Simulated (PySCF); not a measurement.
C4H2F4NO (SMILES N#C[C](F)COC(F)(F)F) (doublet)

```xyz
12

N    -1.9263    2.3651    0.0989
C    -1.7111    1.2288    0.0514
C    -1.4307   -0.1119   -0.0251
F    -2.2638   -0.9955    0.5330
C    -0.2589   -0.6993   -0.7404
O     0.8911    0.1507   -0.7158
C     1.5962    0.1465    0.4089
F     2.0973   -1.0670    0.7035
F     2.6142    0.9783    0.2936
F     0.8946    0.5083    1.4939
H    -0.0321   -1.6864   -0.3159
H    -0.4693   -0.8183   -1.8122
```

Geometry: GFN2-xTB.

These are results of UKS B3LYP, pcH-1 on C F H N O, non-relativistic, mean-field spin-orbit, GIAO (PySCF 2.14.0, density-fitted response routines), not measurements.

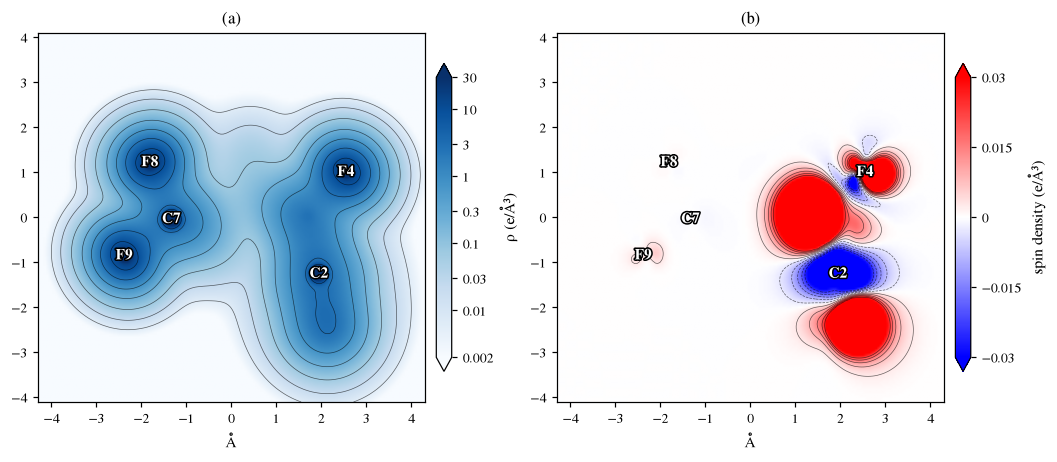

Figure 1. (a) electron density; (b) spin density on the plane of atoms F8, C7 and F9.

### What does the map show?

Atoms in the plane: C and F. C–F (1.32 Å): the density is about 2.5 e/Å³ at the midpoint. The unpaired spin (1 electron) lies mostly on C3 (about 0.5), N1 (about 0.3) and F4 (about 0.1), in electrons by Hirshfeld's partition.

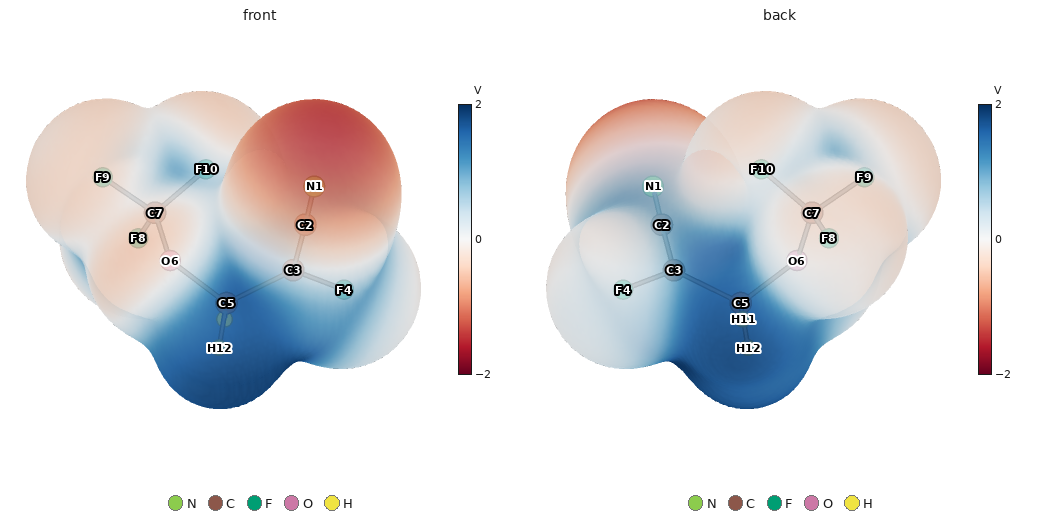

Figure 2. The molecular electrostatic potential painted on the density surface at 0.002 e/bohr³, seen from the front and from behind; the colour scale runs from red (negative) to blue (positive).

### Which sites attract a positive test charge, and which a negative one?

A positive charge is drawn to the negative regions and a negative charge to the positive ones. The most negative region (about −1.5 V, or −35 kcal/mol for a unit charge) lies over N1, the most positive (about +1.9 V, or +44 kcal/mol for a unit charge) over C3, C5 and H12. N1 is a likely acceptor of a hydrogen bond.

The PySCF run behind this (12 atoms in its input) took 77 s on one thread of Arm Neoverse V1, with a peak memory of 1 GiB. The host was shared, so the time is rough.
